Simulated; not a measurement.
**Al12Zn12N12O12 interface cell: levels of theory**

Aim: for Al12Zn12N12O12 interface cell, compare levels of theory; the runs are relaxing cell and atoms and single point.

Computed with an electronic-structure code (DFT PBEsol, scalar-relativistic, plane waves, PAW, and further levels as typed in the inputs, unless a step's input says otherwise).

## Step 1: The system as given

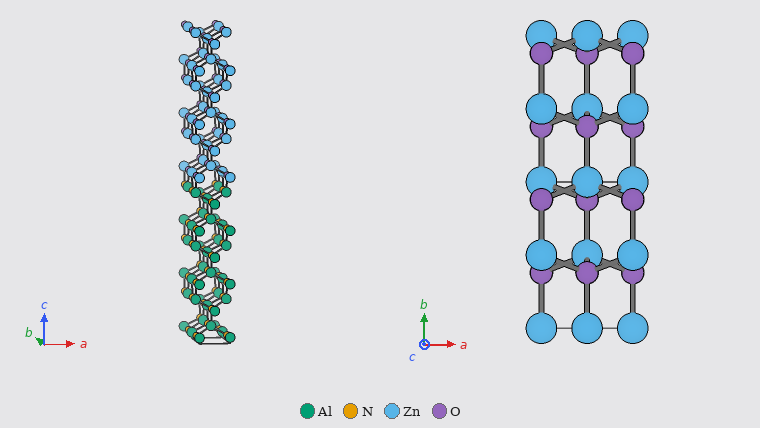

The starting structure, seen from the side (left, normal up) and from above (right) (aluminium teal, nitrogen amber, zinc blue, oxygen purple). 1×2×1 cells are drawn. Atoms on the faces are drawn again on the opposite ones.

Structure file:

```
CELL_PARAMETERS angstrom
3.11000 0.00000 0.00000
0.00000 4.98000 0.00000
0.00000 0.00000 32.32007
ATOMIC_POSITIONS crystal
Al 0.00000 0.00000 0.00000
N 0.00000 0.38000 0.00000
Al 0.50000 0.50000 0.02778
N 0.50000 0.88000 0.02778
Al 0.50000 0.00000 0.08333
N 0.50000 0.38000 0.08333
Al 0.00000 0.50000 0.11111
N 0.00000 0.88000 0.11111
Al 0.00000 0.00000 0.16667
N 0.00000 0.38000 0.16667
Al 0.50000 0.50000 0.19444
N 0.50000 0.88000 0.19444
Al 0.50000 0.00000 0.25000
N 0.50000 0.38000 0.25000
Al 0.00000 0.50000 0.27778
N 0.00000 0.88000 0.27778
Al 0.00000 0.00000 0.33333
N 0.00000 0.38000 0.33333
Al 0.50000 0.50000 0.36111
N 0.50000 0.88000 0.36111
Al 0.50000 0.00000 0.41667
N 0.50000 0.38000 0.41667
Al 0.00000 0.50000 0.44444
N 0.00000 0.88000 0.44444
Zn 0.00000 0.00000 0.50000
O 0.00000 0.38000 0.50000
Zn 0.50000 0.50000 0.52778
O 0.50000 0.88000 0.52778
Zn 0.50000 0.00000 0.58333
O 0.50000 0.38000 0.58333
Zn 0.00000 0.50000 0.61111
O 0.00000 0.88000 0.61111
Zn 0.00000 0.00000 0.66667
O 0.00000 0.38000 0.66667
Zn 0.50000 0.50000 0.69444
O 0.50000 0.88000 0.69444
Zn 0.50000 0.00000 0.75000
O 0.50000 0.38000 0.75000
Zn 0.00000 0.50000 0.77778
O 0.00000 0.88000 0.77778
Zn 0.00000 0.00000 0.83333
O 0.00000 0.38000 0.83333
Zn 0.50000 0.50000 0.86111
O 0.50000 0.88000 0.86111
Zn 0.50000 0.00000 0.91667
O 0.50000 0.38000 0.91667
Zn 0.00000 0.50000 0.94444
O 0.00000 0.88000 0.94444
```

## Step 2: Relaxing cell and atoms: Al12Zn12N12O12 interface cell, no spin

Input file input.yaml:

```yaml
crystal:
  lattice:
    - [3.11, 0.0, 0.0]
    - [0.0, 4.98, 0.0]
    - [0.0, 0.0, 32.3200680692]
  atoms:
    - { symbol: Al, position: [0.0, 0.0, 0.0] }
    - { symbol: "N", position: [0.0, 0.38, 0.0] }
    - { symbol: Al, position: [0.5, 0.5, 0.0277777778] }
    - { symbol: "N", position: [0.5, 0.88, 0.0277777778] }
    - { symbol: Al, position: [0.5, 0.0, 0.0833333333] }
    - { symbol: "N", position: [0.5, 0.38, 0.0833333333] }
    - { symbol: Al, position: [0.0, 0.5, 0.1111111111] }
    - { symbol: "N", position: [0.0, 0.88, 0.1111111111] }
    - { symbol: Al, position: [0.0, 0.0, 0.1666666667] }
    - { symbol: "N", position: [0.0, 0.38, 0.1666666667] }
    - { symbol: Al, position: [0.5, 0.5, 0.1944444444] }
    - { symbol: "N", position: [0.5, 0.88, 0.1944444444] }
    - { symbol: Al, position: [0.5, 0.0, 0.25] }
    - { symbol: "N", position: [0.5, 0.38, 0.25] }
    - { symbol: Al, position: [0.0, 0.5, 0.2777777778] }
    - { symbol: "N", position: [0.0, 0.88, 0.2777777778] }
    - { symbol: Al, position: [0.0, 0.0, 0.3333333333] }
    - { symbol: "N", position: [0.0, 0.38, 0.3333333333] }
    - { symbol: Al, position: [0.5, 0.5, 0.3611111111] }
    - { symbol: "N", position: [0.5, 0.88, 0.3611111111] }
    - { symbol: Al, position: [0.5, 0.0, 0.4166666667] }
    - { symbol: "N", position: [0.5, 0.38, 0.4166666667] }
    - { symbol: Al, position: [0.0, 0.5, 0.4444444444] }
    - { symbol: "N", position: [0.0, 0.88, 0.4444444444] }
    - { symbol: Zn, position: [0.0, 0.0, 0.5] }
    - { symbol: O, position: [0.0, 0.38, 0.5] }
    - { symbol: Zn, position: [0.5, 0.5, 0.5277777778] }
    - { symbol: O, position: [0.5, 0.88, 0.5277777778] }
    - { symbol: Zn, position: [0.5, 0.0, 0.5833333333] }
    - { symbol: O, position: [0.5, 0.38, 0.5833333333] }
    - { symbol: Zn, position: [0.0, 0.5, 0.6111111111] }
    - { symbol: O, position: [0.0, 0.88, 0.6111111111] }
    - { symbol: Zn, position: [0.0, 0.0, 0.6666666667] }
    - { symbol: O, position: [0.0, 0.38, 0.6666666667] }
    - { symbol: Zn, position: [0.5, 0.5, 0.6944444444] }
    - { symbol: O, position: [0.5, 0.88, 0.6944444444] }
    - { symbol: Zn, position: [0.5, 0.0, 0.75] }
    - { symbol: O, position: [0.5, 0.38, 0.75] }
    - { symbol: Zn, position: [0.0, 0.5, 0.7777777778] }
    - { symbol: O, position: [0.0, 0.88, 0.7777777778] }
    - { symbol: Zn, position: [0.0, 0.0, 0.8333333333] }
    - { symbol: O, position: [0.0, 0.38, 0.8333333333] }
    - { symbol: Zn, position: [0.5, 0.5, 0.8611111111] }
    - { symbol: O, position: [0.5, 0.88, 0.8611111111] }
    - { symbol: Zn, position: [0.5, 0.0, 0.9166666667] }
    - { symbol: O, position: [0.5, 0.38, 0.9166666667] }
    - { symbol: Zn, position: [0.0, 0.5, 0.9444444444] }
    - { symbol: O, position: [0.0, 0.88, 0.9444444444] }
scf:
  occupations: { method: gaussian, width: 0.02 }
output:
  forces: true
  stress: true
  write_density: true
  write_potential: true
  elf: true
  volumetric_format: npy
kpoints:
  mp_grid: { grid: [6, 4, 1] }
hamiltonian:
  xc: pbesol
relax:
  f_tol: 0.015
  max_steps: 120
  cell: { fix: [a, b, angles] }
```

Run with:

```sh
dft run input.yaml --threads 4 --pin off --max-ram 11776MiB --backend cpu --events-out ev --progress --plain --runs-dir out
```

Output:

```text
Warning: RAYON_NUM_THREADS=4 ignored (pool sized by the plan → 4); use --threads N
Engine: dft, x86_64-unknown-linux-gnu
Pseudopotentials: kind: paw
Pseudopotential: Al, paw, valence charge 3, recommended cutoff 420 eV (normal), Al.paw
Pseudopotential: N, paw, valence charge 5, recommended cutoff 420 eV (normal), N.paw
Pseudopotential: Zn, paw, valence charge 12, recommended cutoff 420 eV (normal), Zn.paw
Pseudopotential: O, paw, valence charge 6, recommended cutoff 420 eV (normal), O.paw
Functional definition: PBEsol
  exchange = pbesol_x
  correlation = pbesol_c
Crystal: 48 atoms, lattice volume = 500.567 Å³
Basis set: ecut = 420 eV, 9799 PW (Γ), exchange–correlation on 48×72×450 points (8 copies of the dense FFT grid, shifted against one another)
Bands: 204, of which v1, the nominal top of the filled ones, is band 156 counted from 1 (155 counted from 0)
Symmetry: 4 space group operations
Space group: Pmc21 (ITA 26), of the structure as read, at distance tolerance 7.9e-5 Å
k-points: 12 of 24 (time reversal used)
Non-local potential: Al, projectors of the file, l = 0: 2, l = 1: 2, l = 2: 1
Non-local potential: N, projectors of the file, l = 0: 2, l = 1: 2, l = 2: 1
Non-local potential: Zn, projectors of the file, l = 0: 2, l = 1: 2, l = 2: 3, l = 3: 1
Non-local potential: O, projectors of the file, l = 0: 2, l = 1: 2, l = 2: 1
PAW form: soft (Blöchl's): semilocal exchange-correlation on the pseudo side does not see the compensation charge
PAW frozen core: Al, regenerated for the run's functional, and the local potential with it (the file was generated under x = pbe(κ = 0.804, μ = 0.2195149727645171), c = pbe(β = 0.06672455060314922))
PAW frozen core: N, regenerated for the run's functional, and the local potential with it (the file was generated under x = pbe(κ = 0.804, μ = 0.2195149727645171), c = pbe(β = 0.06672455060314922))
PAW frozen core: Zn, regenerated for the run's functional, and the local potential with it (the file was generated under x = pbe(κ = 0.804, μ = 0.2195149727645171), c = pbe(β = 0.06672455060314922))
PAW frozen core: O, regenerated for the run's functional, and the local potential with it (the file was generated under x = pbe(κ = 0.804, μ = 0.2195149727645171), c = pbe(β = 0.06672455060314922))
PAW one-centre angular grid: Al, 110 points (default); XC on 64 Gauss nodes
PAW one-centre angular grid: N, 110 points (default); XC on 64 Gauss nodes
PAW one-centre angular grid: Zn, 590 points (default); XC on 64 Gauss nodes
PAW one-centre angular grid: O, 110 points (default); XC on 64 Gauss nodes
Initial density: superposition of atomic densities (neutral atoms: chi_scale 0, normalization atom), corrected by the library's trained network
Initial wavefunctions: pseudopotential atomic-orbital guess
Functional: x = pbesol(κ = 0.804, μ = 0.12345679012345678), c = pbesol(β = 0.046)
SCF iter   1: F=—  HF=-56975.123915 eV  |F-HF|=—  |Δ(HF+E_count)|=         —  Δρ=1.32e-2  dr2=7.55e-1  ethr=1.77e-3  ⟨swp⟩=6.1  Hψ=10674  notcnv=0  defer=209
preconditioner: auto → Resta (q_TF=auto, 2.522 Å⁻¹)  ε∞=5.8  [insulator: Δε(μ)=1.181 eV  Ē_g=13.320 eV  σ=0.020 eV  W_gap=1.00  n_scr=136 (ndim 8)  ℏωp=29.3 eV  f_vac=0.000  D(μ)=0.00/eV (n_scr^D=0)  ε∞_Penn≈5.8]
SCF iter   2: F=—  HF=-56974.927870 eV  |F-HF|=—  |Δ(HF+E_count)|=   1.96e-1  Δρ=4.15e-3  dr2=1.02e-1  ethr=2.42e-4  ⟨swp⟩=2.8  Hψ=4427  notcnv=0  defer=506
SCF iter   3: F=—  HF=-56974.903762 eV  |F-HF|=—  |Δ(HF+E_count)|=   2.41e-2  Δρ=1.35e-3  dr2=7.66e-3  ethr=3.27e-5  ⟨swp⟩=2.1  Hψ=3781  notcnv=0  defer=508
SCF iter   4: F=—  HF=-56974.901784 eV  |F-HF|=—  |Δ(HF+E_count)|=   1.98e-3  Δρ=5.92e-4  dr2=2.13e-3  ethr=2.46e-6  ⟨swp⟩=2.0  Hψ=3524  notcnv=0  defer=508
SCF iter   5: F=—  HF=-56974.901550 eV  |F-HF|=—  |Δ(HF+E_count)|=   2.33e-4  Δρ=1.48e-4  dr2=3.19e-4  ethr=6.82e-7  ⟨swp⟩=3.0  Hψ=3543  notcnv=0  defer=508
SCF iter   6: F=—  HF=-56974.901535 eV  |F-HF|=—  |Δ(HF+E_count)|=   1.54e-5  Δρ=5.98e-5  dr2=6.99e-5  ethr=1.02e-7  ⟨swp⟩=2.3  Hψ=2824  notcnv=0  defer=508
[... 85 lines left out ...]
--- Stress (GPa, compression-positive) ---
        3.687830       0.000000       0.000000
        0.000000       4.441631       0.000000
        0.000000       0.000000      -0.010695
  P = ⅓ Tr σ = 2.7063 GPa (27.063 kbar)
--- Band table (eV; the first three rows and the last of 12) ---
[... 4 lines left out ...]
--- Relaxed structure (7 steps of the walk, 7 accepted, 2 SCFs on fresh bases) ---
  F+E_penalty+E_count = -56976.89713576 eV   max|allowed force component| = 9.428e-3 eV/Å   (the final SCF, on the basis selected at the relaxed cell)
  cell:  # Å, volume = 522.1876 Å³
    - [3.11, 0.0, 0.0]
    - [0.0, 4.98, 0.0]
    - [0.0, 0.0, 33.71605886210854]
  atoms:
    - { symbol: Al, position: [-2.5802919940879366e-36, -0.006265159543104872, 0.00939757997943577] }
    - { symbol: N, position: [-2.5802919940879366e-36, 0.36766707798699383, 0.010754235553011408] }
    - { symbol: Al, position: [0.5, 0.4882673170679769, 0.03584272682756215] }
    - { symbol: N, position: [0.5, 0.8694742037487153, 0.03493935068845087] }
    - { symbol: Al, position: [0.5, -0.011353547123193516, 0.08870366479972164] }
    - { symbol: N, position: [0.5, 0.3701569239205131, 0.08926452415620922] }
    - { symbol: Al, position: [-2.5802919940879366e-36, 0.4877913423202044, 0.11571813500817248] }
    - { symbol: N, position: [-2.5802919940879366e-36, 0.8700689261420379, 0.11532887570444789] }
    - { symbol: Al, position: [-2.5802919940879366e-36, -0.011848045653440829, 0.16875356128027758] }
    - { symbol: N, position: [-2.5802919940879366e-36, 0.37010463056103654, 0.169027611950221] }
    - { symbol: Al, position: [0.5, 0.4880293484405365, 0.19566521142708077] }
    - { symbol: N, position: [0.5, 0.8701058457131701, 0.19544339629066645] }
    - { symbol: Al, position: [0.5, -0.011970651559463436, 0.24877923300625251] }
    - { symbol: N, position: [0.5, 0.37010584571317, 0.24900104814266683] }
    - { symbol: Al, position: [-2.5802919940879366e-36, 0.4881519543465591, 0.2756908831530556] }
    - { symbol: N, position: [-2.5802919940879366e-36, 0.8701046305610366, 0.2754168324831122] }
    - { symbol: Al, position: [-2.5802919940879366e-36, -0.012208657679795488, 0.32872630942516085] }
    - { symbol: N, position: [-2.5802919940879366e-36, 0.370068926142038, 0.32911556872888537] }
    - { symbol: Al, position: [0.5, 0.4886464528768065, 0.3557407796336116] }
    - { symbol: N, position: [0.5, 0.8701569239205131, 0.3551799202771241] }
    - { symbol: Al, position: [0.5, -0.011732682932022887, 0.4086017176057712] }
    - { symbol: N, position: [0.5, 0.3694742037487153, 0.4095050937448825] }
    - { symbol: Al, position: [2.83832119349673e-35, 0.4937348404568952, 0.43504686445389756] }
    - { symbol: N, position: [-2.5802919940879366e-36, 0.8676670779869938, 0.4336902088803219] }
    - { symbol: Zn, position: [-2.5802919940879366e-36, -0.009648510387136213, 0.48821462648786207] }
    - { symbol: O, position: [-2.5802919940879366e-36, 0.3963088105014151, 0.48726960621815657] }
    - { symbol: Zn, position: [0.5, 0.5047137554028813, 0.5198298992626885] }
    - { symbol: O, position: [0.5, 0.8992109547423567, 0.5215322882246584] }
    - { symbol: Zn, position: [0.5, 0.004259132869276582, 0.5766943591578965] }
    - { symbol: O, position: [0.5, 0.39935147001285226, 0.5751865492084837] }
    - { symbol: Zn, position: [-2.5802919940879366e-36, 0.5051224514778668, 0.6068428200084424] }
    - { symbol: O, position: [-2.5802919940879366e-36, 0.8992745862740645, 0.6081473733592506] }
    - { symbol: Zn, position: [-2.5802919940879366e-36, 0.005107177974965577, 0.6636159043763737] }
    - { symbol: O, position: [-2.5802919940879366e-36, 0.3995558340517685, 0.6624299896984394] }
    - { symbol: Zn, position: [0.5, 0.5051099865201049, 0.6938924721687297] }
    - { symbol: O, position: [0.5, 0.8994354869781376, 0.6949962889099959] }
    - { symbol: Zn, position: [0.5, 0.005109986520104895, 0.7505519722646034] }
    - { symbol: O, position: [0.5, 0.39943548697813747, 0.7494481555233373] }
    - { symbol: Zn, position: [-2.5802919940879366e-36, 0.5051071779749655, 0.7808285400569593] }
    - { symbol: O, position: [-2.5802919940879366e-36, 0.8995558340517685, 0.7820144547348937] }
    - { symbol: Zn, position: [-2.5802919940879366e-36, 0.00512245147786678, 0.8376016244248907] }
    - { symbol: O, position: [-2.5802919940879366e-36, 0.39927458627406476, 0.8362970710740826] }
    - { symbol: Zn, position: [0.5, 0.5042591328692767, 0.8677500852754366] }
    - { symbol: O, position: [0.5, 0.8993514700128522, 0.8692578952248494] }
    - { symbol: Zn, position: [0.5, 0.0047137554028813, 0.9246145451706447] }
    - { symbol: O, position: [0.5, 0.39921095474235685, 0.9229121562086748] }
    - { symbol: Zn, position: [-2.5802919940879366e-36, 0.4903514896128639, 0.956229817945471] }
    - { symbol: O, position: [-2.5802919940879366e-36, 0.8963088105014152, 0.9571748382151767] }
```

Run time: 8 min. Hardware: 4 threads of Intel Xeon at 2.70GHz, shared host; peak memory 2.8 GiB.

Relaxation path:

| step | E - E(step 1) (eV/cell) | largest force component (eV/Å) | pressure (GPa) | volume (Å³) |
| --- | --- | --- | --- | --- |
| 1 | 0.0000 | 1.7332 | 11.71 | 500.57 |
| 2 | -1.2502 | 1.1682 | 7.49 | 509.75 |
| 3 | -1.8378 | 0.2753 | 3.15 | 520.15 |
| 4 | -1.8723 | 0.0568 | 2.79 | 521.04 |
| 5 | -1.8728 | 0.0380 | 2.75 | 521.13 |
| 6 | -1.8730 | 0.0056 | 2.75 | 521.14 |
| 7 | -1.9948 | 0.0060 | 3.10 | 521.14 |
| 8 | -1.9926 | 0.0091 | 2.70 | 522.19 |
| 9 | -1.9967 | 0.0094 | 2.71 | 522.19 |

Step 1 is the start. Steps 7, 9 each repeat the geometry before them on a plane-wave basis chosen anew, so the energy can jump there without any move.

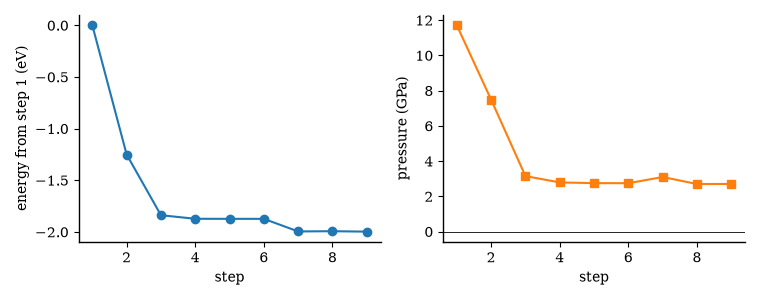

Energy and pressure along the relaxation.

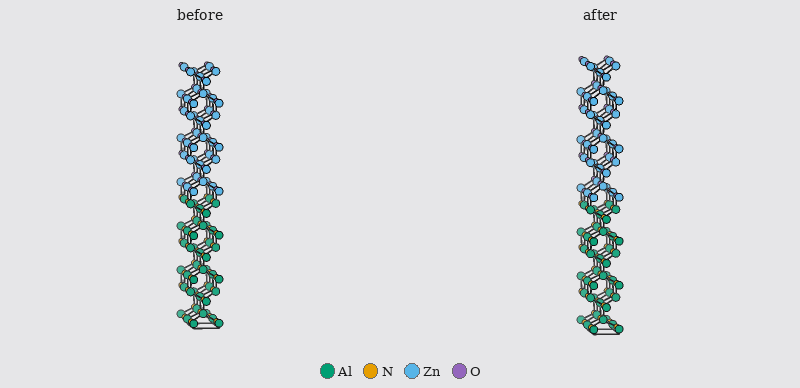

The structure before (left) and after (right) the relaxation, drawn at the same scale.

|  | before | after | change |
| --- | --- | --- | --- |
| a (Å) | 3.110 | 3.110 | 0.0 % |
| b (Å) | 4.980 | 4.980 | 0.0 % |
| c (Å) | 32.320 | 33.716 | +4.3 % |
| volume (Å³/atom) | 10.43 | 10.88 | +4.3 % |
| shortest distance (Å) | 1.892 | 1.826 | -3.5 % |
| space group (0.01 Å) | Pmc2_1 | Pmc2_1 | same |

The run keeps the 4 symmetry operations of the start, so it could not have lowered the symmetry.

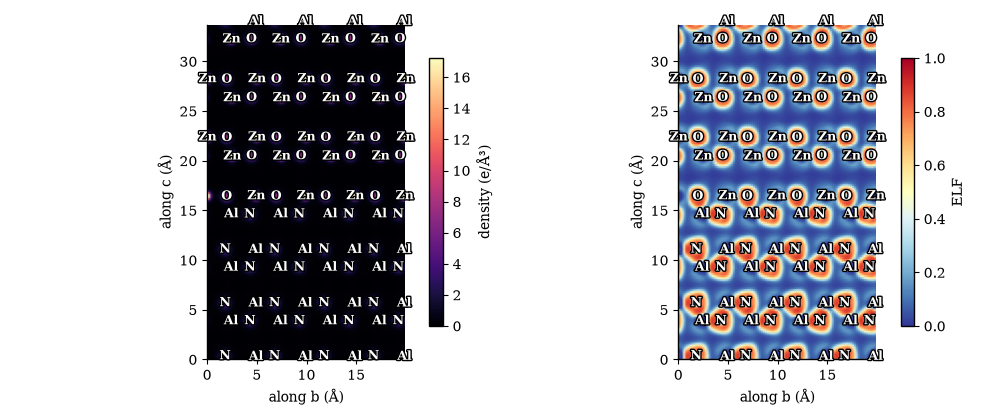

Density (left) and ELF (right) in a lattice plane of the grid's cell (edges 4.98 and 33.72 Å, at 0.000 of the third edge), which holds Al and N and Zn and O. Only atoms in the plane are labelled; the density scale stops at 17.23 e/Å³. Both are smooth fields of the valence electrons: close to the nuclei they are not physical.

The highest ELF values outside the cores: 0.89 on the N–Al line, 0.8 Å from N; 0.88 on the Al–N line, 0.9 Å from Al; 0.86 on the O–Al line, 0.7 Å from O.

[end of part 1 of 2]
